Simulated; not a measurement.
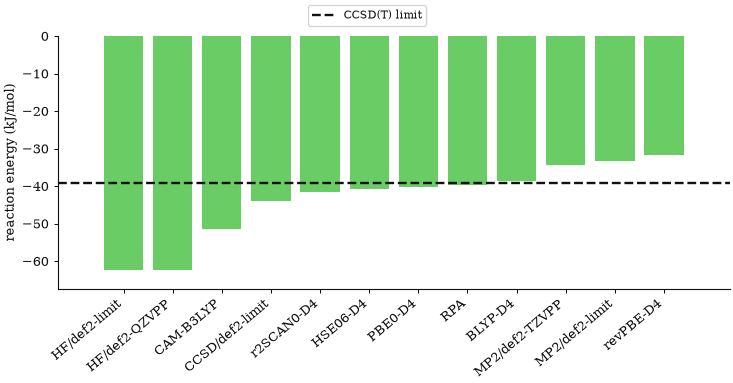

Electronic reaction energy of C₅H₈N₂ (CCc1ncc[nH]1) + H₂ ([H][H]) → C₃H₄N₂ (c1c[nH]cn1) + C₂H₆ (CC) (SMILES in brackets) at several levels (functionals in def2-TZVPP unless a basis is named), isolated molecules at PBE0-D4 triple-zeta geometries, minima by their frequencies, no zero-point or thermal terms. The line is frozen-core CCSD(T) at the basis limit (MP2 extrapolated from triple and quadruple zeta, plus CCSD(T) less MP2 in a smaller set). RPA holds a correlation term that converges slowly with the basis, so part of the distance to the limit is basis error. No dispersion term is added to CAM-B3LYP. The distance of MP2/def2-TZVPP to the limit includes basis error.

Question: Which level comes closest to the line (CCSD(T) limit), and which misses most?

Answer: Closest BLYP-D4 (−38.5 kJ/mol) and RPA (−39.6 kJ/mol), against −39.0 kJ/mol; farthest HF/def2-limit (−62.4 kJ/mol).

Question: Give the values.

Answer:
```
          level  kJ/mol  less CCSD(T) limit
  HF/def2-limit   −62.4               −23.3
  HF/def2-QZVPP   −62.4               −23.3
      CAM-B3LYP   −51.5               −12.5
CCSD/def2-limit   −44.0                −5.0
     r2SCAN0-D4   −41.7                −2.6
       HSE06-D4   −40.7                −1.7
        PBE0-D4   −40.4                −1.3
            RPA   −39.6                −0.5
        BLYP-D4   −38.5                 0.5
 MP2/def2-TZVPP   −34.4                 4.6
 MP2/def2-limit   −33.3                 5.7
      revPBE-D4   −31.7                 7.3
  CCSD(T) limit   −39.0                 0.0
```

Caveats: one conformer of each flexible molecule.
